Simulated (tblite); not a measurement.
## Geometry relaxation of C6H12O2Si (part 1 of 2)

C6H12O2Si, computed with GFN2-xTB geometry optimisation, gas phase (tblite 0.8.0).

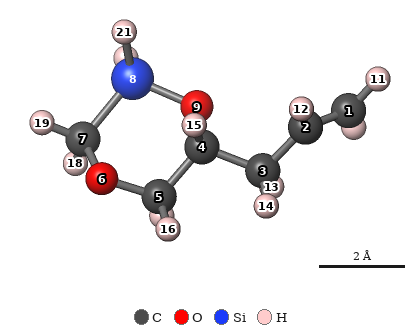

*The starting structure (ball-and-stick view, seen at a tilt; atoms are numbered from 1 in the order of the input).*

### Results in brief

| quantity | value |
| --- | --- |
| outcome | converged |
| total energy | −784.8290 eV |
| hardware | 1 CPU thread, shared host |
| wall time | 1.2 s |
| peak memory | 0.2 GiB |

### Input file
```
{"job": {"xc": "GFN2-xTB", "basis": "xTB", "kind": "relax"}, "charge": 0, "multiplicity": 1}
C      3.362600     1.033000    -0.637800
C      2.482300     0.433200     0.173700
C      1.531500    -0.648200    -0.246800
C      0.051800    -0.252600    -0.000900
C     -0.856700    -1.508600    -0.195800
O     -2.216500    -1.269000     0.229100
C     -2.867700    -0.259200    -0.577500
Si    -1.881300     1.333500    -0.851100
O     -0.282900     0.818700    -0.891100
H      3.402600     0.790400    -1.689000
H      4.021900     1.802800    -0.268000
H      2.465600     0.710600     1.235100
H      1.656000    -0.864400    -1.306000
H      1.775600    -1.555900     0.305300
H     -0.062900     0.108400     1.042800
H     -0.486700    -2.343700     0.407900
H     -0.870300    -1.815300    -1.251500
H     -3.097800    -0.724300    -1.543600
H     -3.823100    -0.026200    -0.085100
H     -2.247400     1.981200    -2.132100
H     -2.065500     2.272700     0.286500
```

The first line tells a small driver script what to run in tblite; the rest is the geometry in Å.

Launch command:
```bash
OMP_NUM_THREADS=1 python <driver script> task.json out
```

### Log
```
step      E/eV     max force
  0    -784.55994    1.290
  1    -784.64891    0.954
  2    -784.68920    0.482
  3    -784.71308    0.388
  4    -784.74268    0.295
  5    -784.75165    0.285
  6    -784.76723    0.246
  7    -784.77275    0.223
  8    -784.77924    0.191
  9    -784.78446    0.186
 10    -784.79024    0.166
 11    -784.79483    0.177
 12    -784.79833    0.136
 13    -784.80079    0.099
 14    -784.80267    0.088
 15    -784.80434    0.099
 16    -784.80596    0.083
 17    -784.80746    0.087
 18    -784.80895    0.087
 19    -784.81041    0.093
 20    -784.81169    0.093
 21    -784.81278    0.066
 22    -784.81376    0.074
 23    -784.81469    0.075
 24    -784.81552    0.071
 25    -784.81624    0.071
 26    -784.81690    0.063
 27    -784.81759    0.075
 28    -784.81823    0.063
 29    -784.81877    0.045
 30    -784.81926    0.046
 31    -784.81979    0.072
 32    -784.82040    0.085
 33    -784.82098    0.058
 34    -784.82146    0.043
 35    -784.82189    0.043
 36    -784.82229    0.059
 37    -784.82259    0.049
 38    -784.82280    0.039
 39    -784.82280    0.039
 40    -784.82289    0.036
 41    -784.82322    0.035
 42    -784.82330    0.038
 43    -784.82347    0.041
 44    -784.82367    0.030
 45    -784.82377    0.030
 46    -784.82387    0.024
 47    -784.82397    0.027
 48    -784.82407    0.020
 49    -784.82416    0.026
 50    -784.82426    0.026
 51    -784.82437    0.025
 52    -784.82450    0.026
 53    -784.82463    0.026
 54    -784.82477    0.029
 55    -784.82492    0.029
 56    -784.82509    0.032
 57    -784.82526    0.041
 58    -784.82542    0.038
 59    -784.82559    0.035
 60    -784.82577    0.042
 61    -784.82593    0.038
 62    -784.82607    0.025
 63    -784.82618    0.023
 64    -784.82629    0.031
 65    -784.82641    0.038
 66    -784.82655    0.034
 67    -784.82667    0.026
 68    -784.82677    0.024
 69    -784.82686    0.023
 70    -784.82694    0.023
 71    -784.82702    0.027
 72    -784.82710    0.027
 73    -784.82717    0.018
 74    -784.82724    0.020
 75    -784.82731    0.019
 76    -784.82738    0.027
 77    -784.82746    0.030
 78    -784.82756    0.026
 79    -784.82767    0.020
 80    -784.82775    0.019
 81    -784.82781    0.016
 82    -784.82785    0.015
 83    -784.82789    0.014
 84    -784.82794    0.019
 85    -784.82801    0.025
 86    -784.82808    0.023
 87    -784.82817    0.025
 88    -784.82826    0.024
 89    -784.82834    0.017
 90    -784.82840    0.017
 91    -784.82844    0.015
 92    -784.82848    0.014
 93    -784.82852    0.014
 94    -784.82855    0.012
 95    -784.82857    0.008
 96    -784.82858    0.008
 97    -784.82859    0.008
 98    -784.82860    0.008
 99    -784.82861    0.007
100    -784.82862    0.008
101    -784.82863    0.007
102    -784.82864    0.007
103    -784.82865    0.007
104    -784.82866    0.006
105    -784.82867    0.009
106    -784.82868    0.011
107    -784.82870    0.010
108    -784.82872    0.012
109    -784.82874    0.012
110    -784.82877    0.014
111    -784.82880    0.017
112    -784.82883    0.014
113    -784.82885    0.011
114    -784.82887    0.010
115    -784.82889    0.010
116    -784.82891    0.009
117    -784.82892    0.008
118    -784.82893    0.006
119    -784.82894    0.007
120    -784.82895    0.009
121    -784.82896    0.009
122    -784.82897    0.006
123    -784.82897    0.007
124    -784.82898    0.006
125    -784.82898    0.006
126    -784.82898    0.004
```

### Trajectory as extended XYZ (Å, eV, eV/Å), 12 frames, from step=0 to step=126
```
21
Properties=species:S:1:pos:R:3:forces:R:3 step=0 energy=-784.55994
C     3.3626    1.0330   -0.6378   -0.8980  -0.4500   0.6630
C     2.4823    0.4332    0.1737    0.7420   0.5380  -0.3100
C     1.5315   -0.6482   -0.2468   -0.1730   0.3790   0.0070
C     0.0518   -0.2526   -0.0009    0.2700  -0.3460  -0.0910
C    -0.8567   -1.5086   -0.1958   -0.8250   0.8200   0.2350
O    -2.2165   -1.2690    0.2291    0.8850   0.5690  -0.4510
C    -2.8677   -0.2592   -0.5775   -0.2900  -0.5960   0.2790
Si   -1.8813    1.3335   -0.8511    1.1920   0.3520  -0.0120
O    -0.2829    0.8187   -0.8911   -1.1760  -0.2820   0.4500
H     3.4026    0.7904   -1.6890    0.0790   0.0550   0.1120
H     4.0219    1.8028   -0.2680   -0.0240  -0.1100  -0.1230
H     2.4656    0.7106    1.2351   -0.1080  -0.1630  -0.4510
H     1.6560   -0.8644   -1.3060   -0.0030   0.0710  -0.1190
H     1.7756   -1.5559    0.3053   -0.1640  -0.0490   0.1490
H    -0.0629    0.1084    1.0428   -0.0130  -0.1900  -0.3760
H    -0.4867   -2.3437    0.4079   -0.1330   0.2310   0.0260
H    -0.8703   -1.8153   -1.2515    0.1150   0.1580   0.0120
H    -3.0978   -0.7243   -1.5436   -0.1290  -0.0310  -0.0890
H    -3.8231   -0.0262   -0.0851    0.2600  -0.3580  -0.0300
H    -2.2474    1.9812   -2.1321    0.3330  -0.3360   0.3500
H    -2.0655    2.2727    0.2865    0.0610  -0.2630  -0.2290
21
Properties=species:S:1:pos:R:3:forces:R:3 step=11 energy=-784.79483
C     3.3379    1.0376   -0.6367   -0.0230   0.0120   0.0170
C     2.4763    0.4391    0.1617   -0.0440  -0.0520   0.0070
C     1.5301   -0.6348   -0.2699   -0.0460  -0.0440  -0.0260
C     0.0721   -0.2531   -0.0035   -0.0020  -0.0870   0.0550
C    -0.8693   -1.4478   -0.1962   -0.0840   0.0000   0.0120
O    -2.1732   -1.1784    0.2424   -0.0620   0.0600   0.0040
C    -2.9005   -0.2675   -0.5864    0.0290   0.0490  -0.0190
Si   -1.8577    1.3335   -0.8290   -0.0810  -0.1560   0.0190
O    -0.3191    0.8007   -0.8567   -0.0310  -0.0110   0.0990
H     3.3989    0.7913   -1.6835    0.0280   0.0040  -0.0010
H     4.0121    1.7954   -0.2786    0.0110   0.0370  -0.0170
H     2.4149    0.6976    1.2110    0.0330   0.0410  -0.0080
H     1.6579   -0.8468   -1.3315   -0.0130   0.0070  -0.0240
H     1.7349   -1.5461    0.3010    0.0350   0.0140  -0.0410
H    -0.0321    0.0688    1.0417    0.0220   0.0930   0.0080
H    -0.5418   -2.2903    0.4195    0.0720   0.0160  -0.0730
H    -0.8632   -1.7356   -1.2583   -0.0240  -0.0130   0.0110
H    -3.1196   -0.7620   -1.5482    0.0240   0.0480   0.0930
H    -3.8491   -0.1276   -0.0619    0.1030   0.0260  -0.0920
H    -2.0680    1.9102   -2.1467    0.0920  -0.0030   0.0140
H    -2.0506    2.2328    0.3142   -0.0390  -0.0410  -0.0380
21
Properties=species:S:1:pos:R:3:forces:R:3 step=22 energy=-784.81376
C     3.3284    1.0434   -0.6454    0.0150  -0.0030   0.0020
C     2.4689    0.4365    0.1493    0.0070  -0.0020   0.0030
C     1.5267   -0.6419   -0.2786   -0.0090  -0.0210  -0.0200
C     0.0779   -0.2649    0.0275   -0.0430   0.0180   0.0150
C    -0.8831   -1.4405   -0.1752   -0.0340  -0.0210  -0.0160
O    -2.1828   -1.1588    0.2693    0.0020   0.0180   0.0270
C    -2.8988   -0.2690   -0.5924    0.0200  -0.0020   0.0090
Si   -1.8505    1.3156   -0.8277    0.0010   0.0570  -0.0250
O    -0.3105    0.8000   -0.8083   -0.0210   0.0430   0.0430
H     3.4125    0.7916   -1.6896   -0.0100   0.0090   0.0000
H     3.9889    1.8119   -0.2828    0.0050   0.0160  -0.0190
H     2.4052    0.7080    1.1951    0.0000   0.0080   0.0060
H     1.6230   -0.8275   -1.3475    0.0210  -0.0050  -0.0560
H     1.7568   -1.5627    0.2622    0.0290  -0.0370   0.0170
H    -0.0045    0.0656    1.0709    0.0040  -0.0220   0.0610
H    -0.5412   -2.3030    0.4012   -0.0390  -0.0060   0.0390
H    -0.8999   -1.7012   -1.2425    0.0450  -0.0240  -0.0540
H    -3.1061   -0.7835   -1.5417    0.0130  -0.0110   0.0060
H    -3.8519   -0.1039   -0.0914    0.0050  -0.0160  -0.0090
H    -1.9524    1.8953   -2.1558   -0.0110   0.0070   0.0030
H    -2.1154    2.2058    0.3076   -0.0020  -0.0040  -0.0310
21
Properties=species:S:1:pos:R:3:forces:R:3 step=34 energy=-784.82146
C     3.3212    1.0496   -0.6605    0.0000  -0.0260   0.0250
C     2.4689    0.4351    0.1372   -0.0220  -0.0230  -0.0180
C     1.5279   -0.6480   -0.2901   -0.0130  -0.0130  -0.0040
C     0.0840   -0.2793    0.0639    0.0090  -0.0100   0.0140
C    -0.8906   -1.4419   -0.1591    0.0260  -0.0020  -0.0110
O    -2.1878   -1.1365    0.2760    0.0100  -0.0420  -0.0050
C    -2.8929   -0.2635   -0.6106    0.0100  -0.0130   0.0140
Si   -1.8477    1.3254   -0.8277    0.0090   0.0030   0.0210
O    -0.3074    0.8276   -0.7137    0.0120  -0.0190   0.0030
H     3.4081    0.7944   -1.7044   -0.0170   0.0220   0.0250
H     3.9745    1.8261   -0.3001   -0.0020  -0.0050  -0.0240
H     2.3992    0.7077    1.1833    0.0250   0.0030  -0.0320
H     1.6049   -0.8144   -1.3654   -0.0160   0.0250  -0.0040
H     1.7794   -1.5799    0.2247    0.0000   0.0180   0.0170
H     0.0296    0.0012    1.1254   -0.0060   0.0190   0.0020
H    -0.5708   -2.3109    0.4222   -0.0120   0.0230   0.0230
H    -0.8942   -1.7063   -1.2270   -0.0020   0.0130  -0.0130
H    -3.0794   -0.7963   -1.5536    0.0080   0.0180  -0.0150
H    -3.8547   -0.1004   -0.1266   -0.0140   0.0000  -0.0200
H    -1.9061    1.8948   -2.1633    0.0040  -0.0130  -0.0130
H    -2.1749    2.2325    0.2735   -0.0110   0.0250   0.0140
21
Properties=species:S:1:pos:R:3:forces:R:3 step=45 energy=-784.82377
C     3.3176    1.0471   -0.6662   -0.0010  -0.0030   0.0010
C     2.4681    0.4321    0.1334    0.0080   0.0050  -0.0030
C     1.5232   -0.6480   -0.2890    0.0000  -0.0020   0.0010
C     0.0829   -0.2802    0.0766   -0.0060   0.0060   0.0050
C    -0.8888   -1.4429   -0.1552   -0.0080  -0.0050   0.0050
O    -2.1910   -1.1457    0.2697   -0.0060   0.0010  -0.0150
C    -2.8890   -0.2638   -0.6134    0.0080   0.0030  -0.0090
Si   -1.8465    1.3289   -0.8187    0.0000  -0.0040  -0.0020
O    -0.3072    0.8318   -0.6935    0.0020   0.0030  -0.0030
H     3.3968    0.7997   -1.7118   -0.0160   0.0000  -0.0030
H     3.9738    1.8223   -0.3092    0.0020  -0.0030  -0.0050
H     2.4090    0.7034    1.1797    0.0100  -0.0020   0.0020
H     1.5891   -0.8074   -1.3658   -0.0070   0.0090  -0.0110
H     1.7809   -1.5806    0.2199   -0.0050  -0.0070   0.0180
H     0.0294   -0.0028    1.1386    0.0080  -0.0020   0.0150
H    -0.5757   -2.3097    0.4318    0.0220  -0.0050   0.0080
H    -0.8814   -1.7056   -1.2238   -0.0070   0.0050   0.0010
H    -3.0611   -0.7845   -1.5665   -0.0110   0.0060   0.0090
H    -3.8572   -0.1061   -0.1396    0.0070  -0.0150  -0.0250
H    -1.8953    1.8822   -2.1626    0.0010   0.0000   0.0020
H    -2.1863    2.2468    0.2701   -0.0020   0.0090   0.0090
```

Hardware used: one thread of Intel Xeon at 2.8 GHz. The machine was shared with other jobs.
